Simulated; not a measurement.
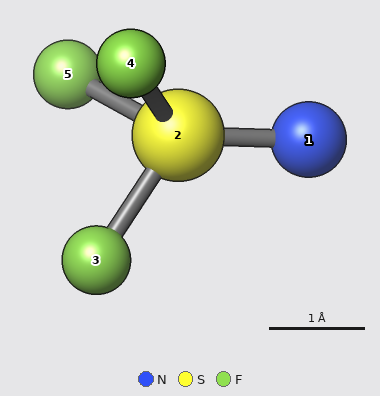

Fig. 1: The structure as given in the input (ball-and-stick view, seen at a tilt; atoms are numbered from 1 in the order of the input).

# Run report: NSF3, frequency calculation

The run: frequency calculation of NSF3, SMILES N#S(F)(F)F. Method and program: B3LYP/6-31G*, RKS.

The geometry was optimised with B3LYP/6-31G*. Figures and captions count atoms from 1; the log counts them from 0 in places.

Input file
```yaml
crystal:
  periodic: [false, false, false]
  atoms:
    - symbol: N
      position_ang: [-0.358845, -0.004254, 1.633364]
    - symbol: S
      position_ang: [-0.051407, -0.000611, 0.233986]
    - symbol: F
      position_ang: [1.051091, -0.963853, -0.424084]
    - symbol: F
      position_ang: [-1.136628, -0.325901, -0.903057]
    - symbol: F
      position_ang: [0.495779, 1.294610, -0.540209]
basis:
  gaussian:
    orbitals: "6-31G*"
hamiltonian:
  xc: {name: B3LYP}
phonons:
  temperatures: {t_min: 298.15, t_max: 298.15, t_step: 1}
```

Hardware: 1 thread of Arm Neoverse V1, 24 GiB of memory available, shared host.

Launched with:
```bash
dft run job.yaml --threads 1 --pin off --max-ram 3480MiB --events-out events.jsonl --progress --plain --runs-dir runs
```

Output
```
Functional definition: B3LYP
  name "B3LYP"
  parameter a0 = 0.2
  parameter ax = 0.72
  parameter ac = 0.81
  exchange = (1 - a0 - ax)*slater_x + ax*b88_x + a0*exact_x
  correlation = (1 - ac)*vwn_rpa_c + ac*lyp_c
746 factors; integrals over basis functions are off by at most 1.8e-4 eV
mean field evaluation 1: about -20459.9771 eV, gradient 7.7e1 eV
mean field evaluation 2: about -20386.0738 eV, gradient 1.8e2 eV
mean field evaluation 4: about -20470.9182 eV, gradient 1.5e1 eV
mean field evaluation 8: about -20471.2979 eV, gradient 1.8e-1 eV
mean field evaluation 16: about -20471.2980 eV, gradient 1.2e-5 eV
mean field -20471.29797538 eV, -752.3063246509 hartree, gradient 1.2e-5 eV, S^2 0.000000; 0 other end points of the search recorded, 0 dependent functions left out
the calculation of the forces begins
reference -20471.29812342 eV, -752.3063300913 hartree; 25, 25 occupied and 54, 54 virtual orbitals, 746 factors
these checks for a lower state are left out or cut short: stability, starts, cluster_reference, orbital_swaps, neighbouring_geometries, increment
746 factors; integrals over basis functions are off by at most 1.8e-4 eV
mean field -20471.29795957 eV, -752.3063240700 hartree, gradient 2.0e-6 eV, S^2 0.000000; 0 other end points of the search recorded, 0 dependent functions left out
[... from here on the field's lines of each further geometry are left out, up to the last ...]
the calculation of the forces begins
reference -20471.29807446 eV, -752.3063282923 hartree; 25, 25 occupied and 54, 54 virtual orbitals, 746 factors
these checks for a lower state are left out or cut short: stability, starts, cluster_reference, orbital_swaps, neighbouring_geometries, increment
746 factors; integrals over basis functions are off by at most 1.8e-4 eV
mean field evaluation 128: about -20471.2979 eV, gradient 6.0e-5 eV
mean field -20471.29792676 eV, -752.3063228645 hartree, gradient 2.1e-6 eV, S^2 0.000000; 0 other end points of the search recorded, 0 dependent functions left out
the calculation of the forces begins
reference -20471.29807478 eV, -752.3063283039 hartree; 25, 25 occupied and 54, 54 virtual orbitals, 746 factors
Total energy: -20471.29812342 eV, -752.3063300913 hartree
Atom 0 at    -0.358845    -0.004254     1.633364 Å, force     0.000041    -0.000006    -0.000160 eV/Å
Atom 1 at    -0.051407    -0.000611     0.233986 Å, force    -0.000060     0.000019     0.000185 eV/Å
Atom 2 at     1.051091    -0.963853    -0.424084 Å, force     0.000026    -0.000025    -0.000006 eV/Å
Atom 3 at    -1.136628    -0.325901    -0.903057 Å, force    -0.000016    -0.000006    -0.000012 eV/Å
Atom 4 at     0.495779     1.294610    -0.540209 Å, force     0.000008     0.000018    -0.000007 eV/Å
Dipole moment:     0.067700     0.000802    -0.308157 e Å
Vibrations: 314.66 314.67 391.62 391.62 476.24 752.73 802.43 802.45 1519.39 cm⁻¹, zero-point energy 0.357435 eV
```

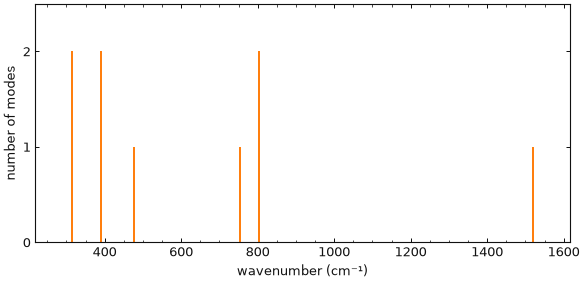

Fig. 2: Harmonic vibrational wavenumbers from the force constants; neighbouring modes closer than 5 cm⁻¹ are counted in one stick. 9 modes from 315 to 1519 cm⁻¹, none imaginary.

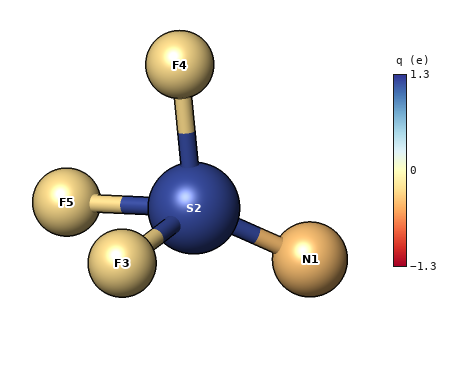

Fig. 3: Mulliken charges, as the colour of each atom (ball-and-stick view, seen at a tilt; atoms are numbered from 1 in the order of the input). By element: N −0.41, S +1.20 and F −0.27 e.

Results in brief

```csv
quantity,value
outcome,converged
total energy,−752.306330 hartree
basis functions,79
largest force,0.000 eV/Å
zero-point energy,0.013135 hartree
dipole moment,1.52 D
"wavenumbers, lowest and highest",315 and 1519 cm⁻¹
wall time,34 s
peak memory,0.15 GiB
```
